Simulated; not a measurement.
**interstitial Ge in Si: molecular dynamics**

The plan is to see whether the interstitial stays in its void or moves on. The start is relaxed first. Runs: 150 steps of 3 fs under a Nosé-Hoover thermostat at 1200 K; 220 steps of 2 fs under a Langevin thermostat at 1680 K. The host cell (diamond) has 16 atoms; the extra atom is the last.

All numbers below are computed with an electronic-structure code (DFT PBE+D3(BJ), plane waves, PAW, scalar-relativistic, no spin polarisation).

### Step 1. The starting structure

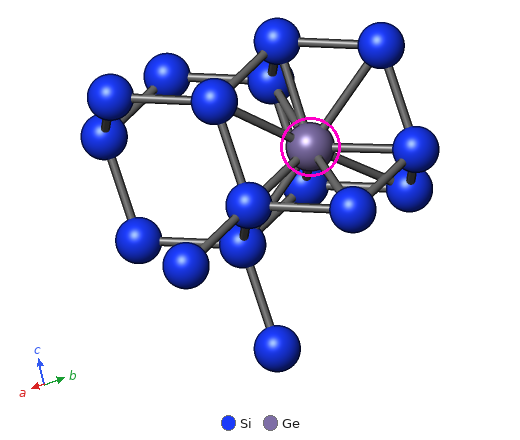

The starting structure, seen slightly off an axis (silicon blue, germanium purple). Each atom of the cell is drawn once, at one copy chosen for all pictures, so bonds across the cell's faces may be missing. Ringed: Ge17.

The coordinates stand in the first input below.

### Step 2. Preparing the start

input.yaml reads:

```yaml
accuracy: low
crystal:
  lattice:
    - [0.0, 5.43, 5.43]
    - [5.43, 0.0, 5.43]
    - [5.43, 5.43, 0.0]
  atoms:
    - { symbol: Si, position: [0.0, 0.0, 0.0] }
    - { symbol: Si, position: [0.125, 0.125, 0.125] }
    - { symbol: Si, position: [0.0, 0.0, 0.5] }
    - { symbol: Si, position: [0.125, 0.125, 0.625] }
    - { symbol: Si, position: [0.0, 0.5, 0.0] }
    - { symbol: Si, position: [0.125, 0.625, 0.125] }
    - { symbol: Si, position: [0.0, 0.5, 0.5] }
    - { symbol: Si, position: [0.125, 0.625, 0.625] }
    - { symbol: Si, position: [0.5, 0.0, 0.0] }
    - { symbol: Si, position: [0.625, 0.125, 0.125] }
    - { symbol: Si, position: [0.5, 0.0, 0.5] }
    - { symbol: Si, position: [0.625, 0.125, 0.625] }
    - { symbol: Si, position: [0.5, 0.5, 0.0] }
    - { symbol: Si, position: [0.625, 0.625, 0.125] }
    - { symbol: Si, position: [0.5, 0.5, 0.5] }
    - { symbol: Si, position: [0.625, 0.625, 0.625] }
    - { symbol: Ge, position: [0.2581635, 0.7458132, 0.7463336] }
basis:
  ecutwfc: 420.0
kpoints:
  mp_grid: { grid: [2, 2, 2] }
hamiltonian:
  xc: pbe
  dispersion: d3bj
  pseudopotentials: { kind: paw, paw: { folder: soft_1 } }
scf:
  occupations: { method: fermi_dirac, width: 0.05 }
  lower_state_search: "off"
relax:
  f_tol: 0.08
  max_steps: 25
  adjacent_minimum: "off"
```

Run with:

```bash
> dft run input.yaml --threads 1 --pin off --max-ram 3072MiB --backend cpu --events-out ev --progress --plain --runs-dir out
```

Output:

```text
Warning: RAYON_NUM_THREADS=1 ignored (pool sized by the plan → 1); use --threads N
Engine: dft, aarch64-unknown-linux-gnu
Pseudopotentials: kind: paw
Pseudopotential: Si, paw, valence charge 4, recommended cutoff 420 eV (normal), <dir>
Pseudopotential: Ge, paw, valence charge 14, recommended cutoff 420 eV (normal), <dir>
Functional definition: PBE
  parameter kappa = 0.804
  parameter beta = 0.06672455060314922
  exchange = pbe_x(kappa = kappa, mu = beta*pi^2/3)
  correlation = pbe_c(beta = beta)
Crystal: 17 atoms, lattice volume = 320.206 Å³
Basis set: ecut = 420 eV, 6231 PW (Γ), exchange–correlation on 108×108×108 points (8 copies of the dense FFT grid, shifted against one another)
Bands: 56, of which v1, the nominal top of the filled ones, is band 39 counted from 1 (38 counted from 0)
Symmetry: 1 space group operations
Space group: P1 (ITA 1), of the structure as read, at distance tolerance 6.8e-5 Å
k-points: 8
Non-local potential: Si, projectors of the file, l = 0: 2, l = 1: 2, l = 2: 1
Non-local potential: Ge, projectors of the file, l = 0: 2, l = 1: 2, l = 2: 3, l = 3: 1
PAW form: soft (Blöchl's): semilocal exchange-correlation on the pseudo side does not see the compensation charge
PAW one-centre angular grid: Si, 110 points (default); XC on 64 Gauss nodes
PAW one-centre angular grid: Ge, 590 points (default); XC on 64 Gauss nodes
Initial density: superposition of atomic densities (chi_scale 0.1, normalization cell, long waves kept (reshape's long-wave potential 0.02 eV rms))
Initial wavefunctions: pseudopotential atomic-orbital guess
Functional: x = pbe(κ = 0.804, μ = 0.2195149727645171), c = pbe(β = 0.06672455060314922)
SCF iter   1: F=—  HF=-14470.300956 eV  |F-HF|=—  |Δ(HF+E_count)|=         —  Δρ=4.57e-2  dr2=6.30e0  ethr=3.10e-3  ⟨swp⟩=9.6  Hψ=2553  notcnv=0  defer=10
preconditioner: auto → Resta (q_TF=auto, 2.156 Å⁻¹)  ε∞=5.4  [insulator: Δε(μ)=0.171 eV  Ē_g=8.203 eV  σ=0.050 eV  W_gap=0.59  n_scr=58 (ndim 8)  ℏωp=17.1 eV  f_vac=0.000  D(μ)=3.88/eV (n_scr^D=14)  ε∞_Penn≈5.4]
SCF iter   2: F=—  HF=-14469.196096 eV  |F-HF|=—  |Δ(HF+E_count)|=    1.10e0  Δρ=2.65e-2  dr2=2.21e0  ethr=3.10e-3  ⟨swp⟩=2.0  Hψ=593  notcnv=0  defer=27
SCF iter   3: F=—  HF=-14468.677333 eV  |F-HF|=—  |Δ(HF+E_count)|=   5.19e-1  Δρ=2.56e-3  dr2=2.99e-2  ethr=2.84e-3  ⟨swp⟩=3.4  Hψ=800  notcnv=0  defer=34
SCF iter   4: F=—  HF=-14468.682332 eV  |F-HF|=—  |Δ(HF+E_count)|=   5.00e-3  Δρ=1.51e-3  dr2=8.94e-3  ethr=3.83e-5  ⟨swp⟩=2.4  Hψ=865  notcnv=0  defer=37
SCF iter   5: F=—  HF=-14468.686227 eV  |F-HF|=—  |Δ(HF+E_count)|=   3.89e-3  Δρ=5.76e-4  dr2=1.80e-3  ethr=1.15e-5  ⟨swp⟩=2.0  Hψ=725  notcnv=0  defer=37
SCF iter   6: F=—  HF=-14468.687491 eV  |F-HF|=—  |Δ(HF+E_count)|=   1.26e-3  Δρ=1.55e-4  dr2=1.03e-4  ethr=2.31e-6  ⟨swp⟩=2.0  Hψ=677  notcnv=0  defer=37
SCF iter   7: F=-14468.687575 eV  HF=-14468.687572 eV  |F-HF|=2.89e-6  |Δ(HF+E_count)|=   8.15e-5  Δρ=2.90e-5  dr2=4.78e-6  ethr=1.28e-7  ⟨swp⟩=2.9  Hψ=1556  notcnv=0
SCF 1 converged in 7 iterations: F = -14468.687575 eV  dr2 = 4.78e-6
relax step   1: F+E_penalty+E_count = -14468.68757537 eV  Δ(F+E_penalty+E_count) = +0.000e0 eV  max|allowed force component| = 1.157e0 eV/Å  Δτ_max = 0.0000 Å  (7 SCF iters, dr2 threshold 1.00e-4 eV, accepted)
Initial density: handed on by an earlier stage of this run
Initial wavefunctions: those handed on with the density
iter 1 solved again at ethr=1.67e-4 eV; its pass at ethr=3.10e-3 eV (dr2=1.31e-1 eV) is discarded
SCF iter   1: F=—  HF=-14469.027058 eV  |F-HF|=—  |Δ(HF+E_count)|=         —  Δρ=3.42e-3  dr2=1.31e-1  ethr=1.67e-4  ⟨swp⟩=2.9  Hψ=1651  notcnv=0  defer=33
preconditioner: auto → Resta (q_TF=auto, 2.156 Å⁻¹)  ε∞=5.5  [insulator: Δε(μ)=0.269 eV  Ē_g=8.043 eV  σ=0.050 eV  W_gap=0.75  n_scr=58 (ndim 8)  ℏωp=17.1 eV  f_vac=0.000  D(μ)=4.32/eV (n_scr^D=14)  ε∞_Penn≈5.5]
SCF iter   2: F=—  HF=-14469.002079 eV  |F-HF|=—  |Δ(HF+E_count)|=   2.50e-2  Δρ=1.33e-3  dr2=7.99e-3  ethr=1.67e-4  ⟨swp⟩=3.5  Hψ=722  notcnv=0  defer=33
SCF iter   3: F=—  HF=-14469.000928 eV  |F-HF|=—  |Δ(HF+E_count)|=   1.15e-3  Δρ=4.57e-4  dr2=4.56e-4  ethr=1.02e-5  ⟨swp⟩=2.0  Hψ=758  notcnv=0  defer=33
SCF iter   4: F=—  HF=-14469.000933 eV  |F-HF|=—  |Δ(HF+E_count)|=   5.04e-6  Δρ=1.68e-4  dr2=7.75e-5  ethr=1.07e-7  ⟨swp⟩=3.4  Hψ=1558  notcnv=0
SCF iter   5: F=-14469.000922 eV  HF=-14469.000922 eV  |F-HF|=6.03e-8  |Δ(HF+E_count)|=   1.07e-5  Δρ=2.95e-5  dr2=4.47e-6  ethr=9.93e-8  ⟨swp⟩=4.0  Hψ=1381  notcnv=0
SCF 2 converged in 5 iterations: F = -14469.000922 eV  dr2 = 4.47e-6
relax step   2: F+E_penalty+E_count = -14469.00092210 eV  Δ(F+E_penalty+E_count) = -3.133e-1 eV  max|allowed force component| = 3.827e-1 eV/Å  Δτ_max = 0.0563 Å  (5 SCF iters, dr2 threshold 8.36e-5 eV, accepted)
SCF iter   1: F=—  HF=-14469.041168 eV  |F-HF|=—  |Δ(HF+E_count)|=         —  Δρ=1.64e-3  dr2=3.13e-2  ethr=3.23e-4  ⟨swp⟩=3.2  Hψ=1093  notcnv=0  defer=33
preconditioner: auto → Resta (q_TF=auto, 2.156 Å⁻¹)  ε∞=5.5  [insulator: Δε(μ)=0.257 eV  Ē_g=8.037 eV  σ=0.050 eV  W_gap=0.69  n_scr=58 (ndim 8)  ℏωp=17.1 eV  f_vac=0.000  D(μ)=4.23/eV (n_scr^D=14)  ε∞_Penn≈5.5]
SCF iter   2: F=—  HF=-14469.035229 eV  |F-HF|=—  |Δ(HF+E_count)|=   5.94e-3  Δρ=6.14e-4  dr2=1.85e-3  ethr=4.02e-5  ⟨swp⟩=2.0  Hψ=570  notcnv=0  defer=33
SCF iter   3: F=—  HF=-14469.034900 eV  |F-HF|=—  |Δ(HF+E_count)|=   3.29e-4  Δρ=2.00e-4  dr2=8.16e-5  ethr=2.37e-6  ⟨swp⟩=2.0  Hψ=729  notcnv=0  defer=33
SCF iter   4: F=—  HF=-14469.034902 eV  |F-HF|=—  |Δ(HF+E_count)|=   1.93e-6  Δρ=8.34e-5  dr2=1.66e-5  ethr=1.17e-8  ⟨swp⟩=4.9  Hψ=1439  notcnv=0
SCF iter   5: F=-14469.034902 eV  HF=-14469.034903 eV  |F-HF|=5.69e-8  |Δ(HF+E_count)|=   7.73e-7  Δρ=1.24e-5  dr2=8.49e-7  ethr=1.17e-8  ⟨swp⟩=4.0  Hψ=1383  notcnv=0
SCF 3 converged in 5 iterations: F = -14469.034902 eV  dr2 = 8.49e-7
relax step   3: F+E_penalty+E_count = -14469.03490248 eV  Δ(F+E_penalty+E_count) = -3.398e-2 eV  max|allowed force component| = 5.313e-2 eV/Å  Δτ_max = 0.0296 Å  (5 SCF iters, dr2 threshold 9.16e-6 eV, accepted)
iter 1 solved again at ethr=1.10e-9 eV; its pass at ethr=3.10e-3 eV (dr2=8.55e-7 eV) is discarded
SCF iter   1: F=—  HF=-14469.034942 eV  |F-HF|=—  |Δ(HF+E_count)|=         —  Δρ=1.25e-5  dr2=8.55e-7  ethr=1.10e-9  ⟨swp⟩=1.1  Hψ=1109  notcnv=0  defer=33
preconditioner: auto → Resta (q_TF=auto, 2.156 Å⁻¹)  ε∞=5.5  [insulator: Δε(μ)=0.263 eV  Ē_g=8.037 eV  σ=0.050 eV  W_gap=0.70  n_scr=58 (ndim 8)  ℏωp=17.1 eV  f_vac=0.000  D(μ)=4.24/eV (n_scr^D=14)  ε∞_Penn≈5.5]
SCF iter   2: F=—  HF=-14469.034903 eV  |F-HF|=—  |Δ(HF+E_count)|=   3.93e-5  Δρ=7.36e-6  dr2=2.32e-7  ethr=1.10e-9  ⟨swp⟩=2.9  Hψ=709  notcnv=0  defer=33
SCF iter   3: F=-14469.034903 eV  HF=-14469.034903 eV  |F-HF|=1.02e-8  |Δ(HF+E_count)|=   1.44e-7  Δρ=2.83e-6  dr2=3.93e-8  ethr=1.28e-10  ⟨swp⟩=4.0  Hψ=1362  notcnv=0
SCF 4 converged in 3 iterations: F = -14469.034903 eV  dr2 = 3.93e-8
relax step   4: F+E_penalty+E_count = -14469.03490278 eV  Δ(F+E_penalty+E_count) = -3.065e-7 eV  max|allowed force component| = 5.316e-2 eV/Å  Δτ_max = 0.0000 Å  (3 SCF iters, accepted)
SCF converged after 3 iterations
Free energy (F): -14469.034903 eV
Harris-Foulkes:  -14469.034903 eV  (|F-HF|=1.02e-8)
Internal energy: -14469.000506 eV  (E = F + TS)
E sigma→0 (E₀):  -14469.017704 eV
Entropy (-TS):   -0.034397 eV (-2.023 meV/atom)
Fermi energy:    7.552909 eV
--- Per-component energies (eV) ---
  E_band       = -48.791848
  E_kinetic    = 759.520204
  E_local      = -3493.371407  (includes V_loc(G=0)·N_el)
  E_nonlocal   = 580.563241
  E_hartree    = 1625.987119
  E_xc         = -981.883062
  E_vxc        = -838.094754  (∫ρ·V_xc dr)
  E_paw        = -10194.453975  (= ΣΔE_a)
  E_vpaw       = -309.390175  (= ΣTr[D̂ρ^β])
  E_aug_tail   = 0.000619  (compensation charges beyond the density's cutoff)
  E_ewald      = -2759.695381
  E_disp       = -5.667864  (pairwise vdW)
  E_smearing   = -0.034397  (= −TS)
  E_closure    = 0.000000  (closes the sum)
  Σ components = -14469.034903   (vs F -14469.034903, Δ=0.00e0)
--- Forces (eV/Å), atoms counted from 1 ---
  atom   1  Si     0.00534992     0.00113831     0.00044303
  atom   2  Si    -0.01366728     0.01497108     0.01514829
  atom   3  Si    -0.00375247    -0.00255821    -0.00173042
  atom   4  Si    -0.01508238     0.01033557     0.00193708
  atom   5  Si    -0.00343370    -0.00135511    -0.00215956
  atom   6  Si    -0.01537872     0.00248697     0.00987501
  atom   7  Si     0.00412142    -0.00234069    -0.00206220
  atom   8  Si    -0.00682240     0.01187270     0.01111530
  atom   9  Si     0.00133917    -0.00087529    -0.00081451
  atom  10  Si    -0.00914450    -0.01421684    -0.01404607
  atom  11  Si    -0.01009577     0.00968351    -0.00393620
  atom  12  Si     0.01365721     0.00862149    -0.01223409
  atom  13  Si    -0.00977855    -0.00423941     0.00931572
  atom  14  Si     0.01338855    -0.01213702     0.00852984
  atom  15  Si     0.00612690     0.00720195     0.00714946
  atom  16  Si    -0.00998684     0.00441517     0.00356862
  atom  17  Ge     0.05315899    -0.03300379    -0.03009895
  max |Σ_I F_I| component: 4.50e-7 eV/Å
--- Relaxed structure (4 steps of the walk, 4 accepted, 0 SCFs on fresh bases) ---
  F+E_penalty+E_count = -14469.03490278 eV   max|allowed force component| = 5.316e-2 eV/Å
  atoms:
    - { symbol: Si, position: [-0.00423361859047298, 0.004118140196020415, 0.004136506539686917] }
    - { symbol: Si, position: [0.1259640710920964, 0.12464431921713319, 0.12465448589722586] }
    - { symbol: Si, position: [-0.004424098824601429, 0.004205771593658537, 0.49589262156868996] }
    - { symbol: Si, position: [0.12136269909198125, 0.13534822512189457, 0.6216590425479777] }
    - { symbol: Si, position: [-0.004451868930749753, 0.4958819328857189, 0.004234165225065312] }
    - { symbol: Si, position: [0.12130022894299097, 0.6216193088731524, 0.13549727757275248] }
    - { symbol: Si, position: [0.002252189967642204, 0.4988284737490468, 0.49897939496908444] }
    - { symbol: Si, position: [0.12087754393372574, 0.6213432825262193, 0.6213360758451028] }
    - { symbol: Si, position: [0.4994462223999264, 0.0002962607478782797, 0.00025547559075558834] }
    - { symbol: Si, position: [0.6246316544324673, 0.12436544283922041, 0.12436903661944071] }
    - { symbol: Si, position: [0.5046721604556931, 0.004423962533483761, 0.4955039767825947] }
    - { symbol: Si, position: [0.6244846567060228, 0.12428002785286352, 0.6269309260870839] }
    - { symbol: Si, position: [0.5046742708730354, 0.49550094317994664, 0.004444846970497296] }
    - { symbol: Si, position: [0.6244632526983871, 0.6269783061505199, 0.12426878345600101] }
    - { symbol: Si, position: [0.5046885586500373, 0.4953827777552401, 0.4953657275146198] }
    - { symbol: Si, position: [0.6386944159892335, 0.6205092774609823, 0.6204863311810005] }
    - { symbol: Ge, position: [0.2537611611125852, 0.7480867473170218, 0.7483189256324211] }
```

It took 20 s on 1 thread of Arm Neoverse V2, shared host; peak memory 0.54 GiB.

The steps of the relaxation:

```tsv
step	energy from step 1 (eV/cell)	largest force component (eV/Å)
1	0.0000	1.1566
2	-0.3133	0.3827
3	-0.3473	0.0531
4	-0.3473	0.0532
```

Step 1 is the start. Step 4 solves the same geometry again.

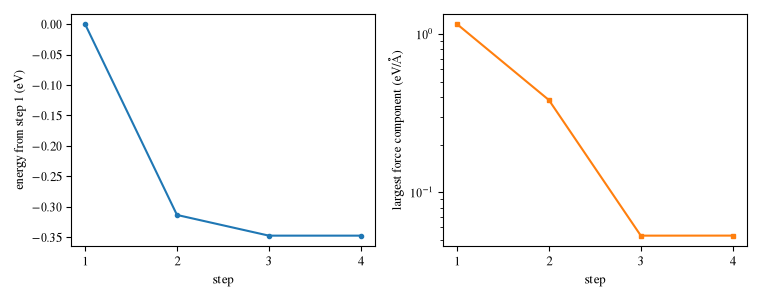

Energy and largest force along the relaxation.

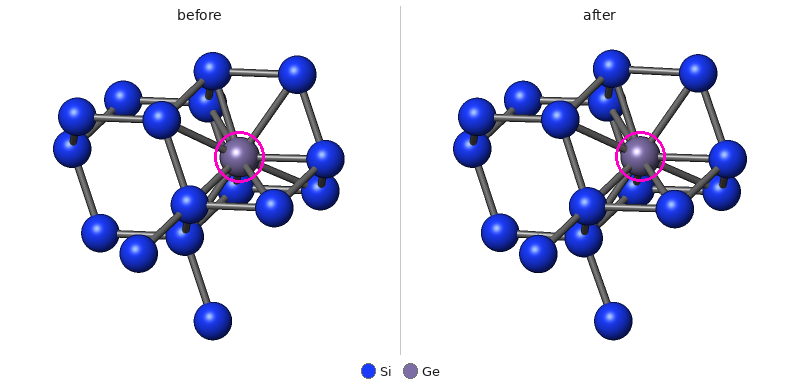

Before and after, at one scale. Each atom of the cell is drawn once, at one copy chosen for all pictures, so bonds across the cell's faces may be missing.

The atom that moved most is Si16, by 0.09 Å.

### Step 3. Run 1

150 steps of 3 fs under a Nosé-Hoover thermostat at 1200 K, from the relaxed start.

input.yaml reads:

```yaml
accuracy: low
crystal:
  lattice:
    - [0.0, 5.43, 5.43]
    - [5.43, 0.0, 5.43]
    - [5.43, 5.43, 0.0]
  atoms:
    - { symbol: Si, position: [-0.00423362, 0.00411814, 0.00413651] }
    - { symbol: Si, position: [0.12596407, 0.12464432, 0.12465449] }
    - { symbol: Si, position: [-0.0044241, 0.00420577, 0.49589262] }
    - { symbol: Si, position: [0.1213627, 0.13534823, 0.62165904] }
    - { symbol: Si, position: [-0.00445187, 0.49588193, 0.00423417] }
    - { symbol: Si, position: [0.12130023, 0.62161931, 0.13549728] }
    - { symbol: Si, position: [0.00225219, 0.49882847, 0.49897939] }
    - { symbol: Si, position: [0.12087754, 0.62134328, 0.62133608] }
    - { symbol: Si, position: [0.49944622, 0.00029626, 0.00025548] }
    - { symbol: Si, position: [0.62463165, 0.12436544, 0.12436904] }
    - { symbol: Si, position: [0.50467216, 0.00442396, 0.49550398] }
    - { symbol: Si, position: [0.62448466, 0.12428003, 0.62693093] }
    - { symbol: Si, position: [0.50467427, 0.49550094, 0.00444485] }
    - { symbol: Si, position: [0.62446325, 0.62697831, 0.12426878] }
    - { symbol: Si, position: [0.50468856, 0.49538278, 0.49536573] }
    - { symbol: Si, position: [0.63869442, 0.62050928, 0.62048633] }
    - { symbol: Ge, position: [0.25376116, 0.74808675, 0.74831893] }
basis:
  ecutwfc: 420.0
kpoints:
  mp_grid: { grid: [2, 2, 2] }
hamiltonian:
  xc: pbe
  dispersion: d3bj
  pseudopotentials: { kind: paw, paw: { folder: soft_1 } }
scf:
  occupations: { method: fermi_dirac, width: 0.05 }
  lower_state_search: "off"
md:
  timestep: 3.0
  n_steps: 150
  ensemble: nvt_nose_hoover
  temperature: 1200.0
  initial_velocities: maxwell_boltzmann
  seed: 879676
  nose_hoover: { tau: 100.0, chain_length: 3 }
```

Run with:

```bash
> dft run input.yaml --threads 1 --pin off --max-ram 3072MiB --backend cpu --events-out ev --progress --plain --runs-dir out
```

Output (excerpt; [...] marks lines left out):

```text
Warning: md: disabling space-group detection — thermal motion breaks the input geometry's symmetry, so no spatial operation reduces the k-mesh or symmetrises the density; time reversal is kept, so that k and −k are solved as one point where they differ and the mesh holds both, and exact [...]
Warning: RAYON_NUM_THREADS=1 ignored (pool sized by the plan → 1); use --threads N
[...]
[... 4 set-up lines as earlier in the session ...]
[...]
md step    14: t =    42.00 fs  T =   734.4 K  F+E_penalty+E_count = -14467.98771186 eV  E_kin = 1.518932 eV  conserved = -14466.54482722 eV  (4 SCF iters, 3 dispersion substeps)
[...]
md step    21: t =    63.00 fs  T =   468.8 K  F+E_penalty+E_count = -14467.33689957 eV  E_kin = 0.969581 eV  conserved = -14466.54124701 eV  (4 SCF iters, 3 dispersion substeps)
[...]
md step    28: t =    84.00 fs  T =   455.8 K  F+E_penalty+E_count = -14467.17399436 eV  E_kin = 0.942721 eV  conserved = -14466.54008265 eV  (4 SCF iters, 3 dispersion substeps)
md step    29: t =    87.00 fs  T =   459.3 K  F+E_penalty+E_count = -14467.15895030 eV  E_kin = 0.949860 eV  conserved = -14466.53954045 eV  (4 SCF iters, 3 dispersion substeps)
```

### Step 4. The log goes on: dynamics from the start

Output, continued (excerpt; [...] marks lines left out):

```text
md step    30: t =    90.00 fs  T =   475.1 K  F+E_penalty+E_count = -14467.16922078 eV  E_kin = 0.982636 eV  conserved = -14466.53951823 eV  (8 SCF iters, 3 dispersion substeps)
[...]
md step    41: t =   123.00 fs  T =   618.7 K  F+E_penalty+E_count = -14467.17199666 eV  E_kin = 1.279613 eV  conserved = -14466.53888008 eV  (4 SCF iters, 3 dispersion substeps)
[...]
md step    52: t =   156.00 fs  T =   836.2 K  F+E_penalty+E_count = -14467.38454583 eV  E_kin = 1.729459 eV  conserved = -14466.53941224 eV  (5 SCF iters, 3 dispersion substeps)
[...]
WARN: dispersion: an atom stands within reach of a switch of its C6 between two reference coordination numbers of its element: through that C6 alone, e_disp changes by 0.025 eV or more while the distances to its neighbours run over a stretch of 0.05 Å that contains this geometry (sites [...]
  atom   3  Si    -1.07091279     0.20257319    -0.32112029
  atom   4  Si    -0.20497981    -0.48054119    -2.44862035
  atom   5  Si     1.23924901     0.59841305    -1.17009079
  atom   6  Si     0.16622393    -1.13637688    -0.01455329
  atom   7  Si     0.33545247     0.90402426     2.67673648
  atom   8  Si    -0.33945441    -1.35955551     1.07724240
[...]
--- Band table (eV; the first three rows and the last of 8) ---
[...]
--- MD trajectory: 150 steps, t = 0.0 → 450.0 fs ---
  final state: T = 1145.2 K   F+E_penalty+E_count = -14465.44681040 eV   E_kin = 2.368454 eV
  conserved energy: peak-to-peak 2.536e-2 eV (1.492e-3 eV/atom) over 450.0 fs
```

Run time: 12 min. Hardware: 1 thread of Arm Neoverse V2, shared host; peak memory 0.64 GiB.

(Part 1 of 3 ends here.)
